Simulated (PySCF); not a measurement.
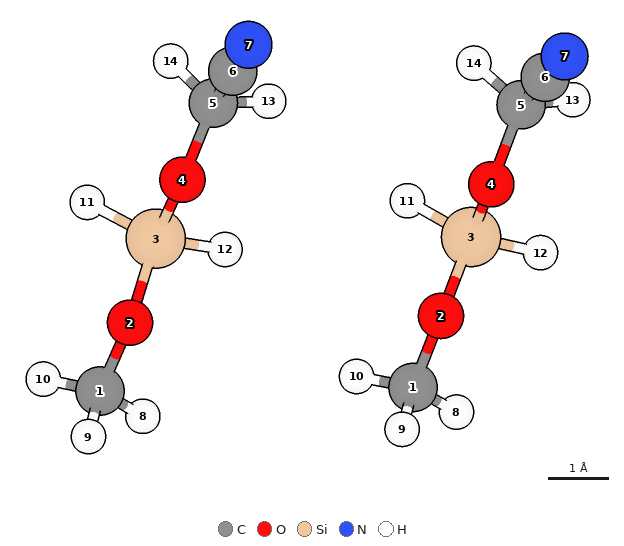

Two geometries of C3H7NO2Si, drawn at one scale. One is the start of a relaxation, the other its converged end. A ball-and-stick model, seen from a free direction.

All numbers below come from PySCF, PBE0-D3(BJ)/def2-SVP geometry optimisation, gas phase. 

Which of the two is the end point?

Answer. The left one is the relaxed one. The start comes from GFN2-xTB. Its atoms were then displaced at random by about 0.01 Å. The energy falls by 35.5 kJ/mol in 8 geometry steps. N7 moves most after the best rigid fit: 0.21 Å. Largest moves by element: N 0.21 Å, H 0.20 Å, O 0.11 Å, C 0.10 Å, Si 0.08 Å. Among the contacts that change: Si3–O4 1.573 → 1.663 Å, Si3–H12 1.457 → 1.496 Å, O4–C5 1.424 → 1.388 Å, C1–H8 1.074 → 1.105 Å. Among the angles between lasting bonds that change: O2–Si3–O4 98.3° → 104.0°, O4–Si3–H12 112.9° → 109.5°, H8–C1–H10 111.2° → 108.2°.

The PBE0-D3(BJ)/def2-SVP geometry optimisation behind this (14 atoms in its input) took 1.9 min of wall time on one thread of Arm Neoverse N1, with a peak memory of 0.53 GiB. The host was shared with other jobs.
